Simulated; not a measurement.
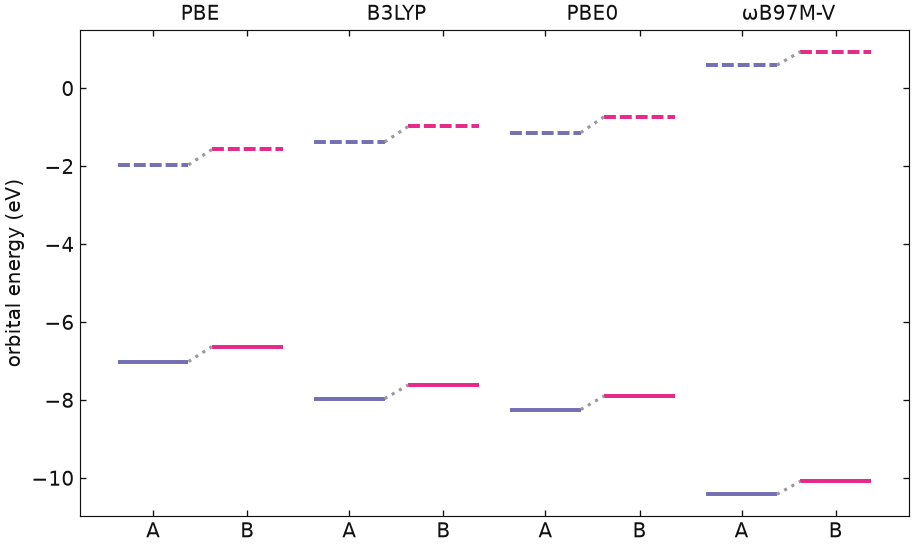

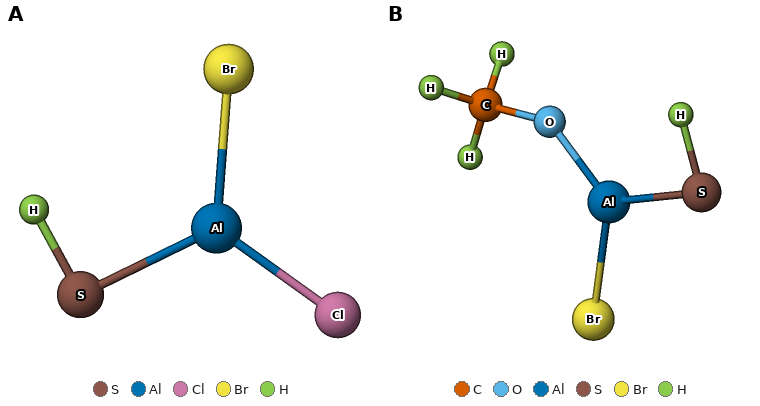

One change: A, AlHSBrCl (SMILES [SH][Al]([Cl])[Br]), becomes B, CH₄AlBrOS (SMILES C[O][Al]([SH])[Br]). Cl on Al is replaced by CH₃O (bound through O). HOMO (solid) and LUMO (dashed) computed in def2-TZVPP at PBE0-D4/def2-TZVP geometries, both minima by their frequencies, gas phase. Empty levels above zero depend strongly on the basis.

Question: What does the change do to HOMO and LUMO?

Answer: PBE: the HOMO rises by 0.38 eV, the LUMO rises by 0.40 eV, and the separation goes from 5.05 to 5.06 eV. B3LYP: the HOMO rises by 0.35 eV, the LUMO rises by 0.40 eV, and the separation goes from 6.59 to 6.64 eV. PBE0: the HOMO rises by 0.35 eV, the LUMO rises by 0.41 eV, and the separation goes from 7.11 to 7.17 eV. ωB97M-V: the HOMO rises by 0.33 eV, the LUMO rises by 0.34 eV, and the separation goes from 11.01 to 11.02 eV.

Question: Do the functionals agree on the effect?

Answer: They agree on the direction for both levels; the HOMO shift lies between 0.33 and 0.38 eV and the LUMO shift between 0.34 and 0.41 eV, while the separations themselves differ by up to 6.0 eV between functionals.

Caveats: one conformer of each flexible molecule.
